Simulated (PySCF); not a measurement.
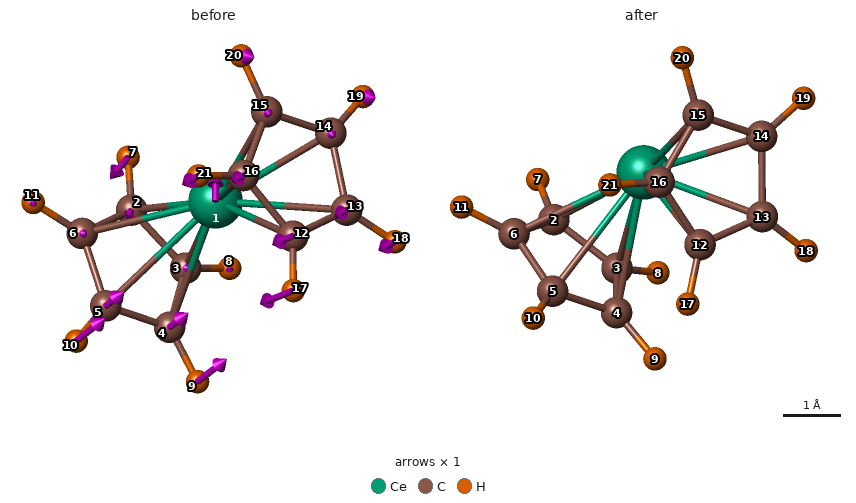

The structure of C$_{10}$H$_{10}$Ce (charge +2) before (left) and after (right) a relaxation, at one scale. The purple arrows give the displacements, at their true length.

The picture is a ball-and-stick view, seen from a free direction.

The start is a saddle point found before, displaced along its imaginary mode.

Method: PySCF 2.14.0, RKS B3LYP, Ce lcecp-2-SVP with ECP46, C def2-SVP, H def2-SVP; non-relativistic Hamiltonian with scalar-relativistic core potentials; density fitting. (symmetry kept (Cs))

Describe what moved and what it gained.

The run was cut off at its time limit before the relaxation converged, so the last structure is only a point on the way. The energy falls by 19.9 kcal/mol in 7 geometry steps. The largest force component goes from 0.77 to 0.6 eV/Å. H17 moves most after the best rigid fit: 1.00 Å. Largest moves by element: H 1.00 Å, C 0.62 Å, Ce 0.57 Å. Some distances before and after: Ce1–C4 2.785 → 2.671 Å, Ce1–C12 2.802 → 2.693 Å, Ce1–C13 2.740 → 2.661 Å, Ce1–C2 2.624 → 2.670 Å. Bond angles that change, for instance: Ce1–C2–H7 113.7° → 118.4°, Ce1–C3–C4 78.7° → 74.5°, Ce1–C15–C16 78.5° → 74.3°.

Timing: the PySCF run behind this (21 atoms in its input) was stopped at its time limit after 13 min of wall time on 4 threads of Intel Xeon Platinum 8488C (Sapphire Rapids). The host was shared, so the time is rough.
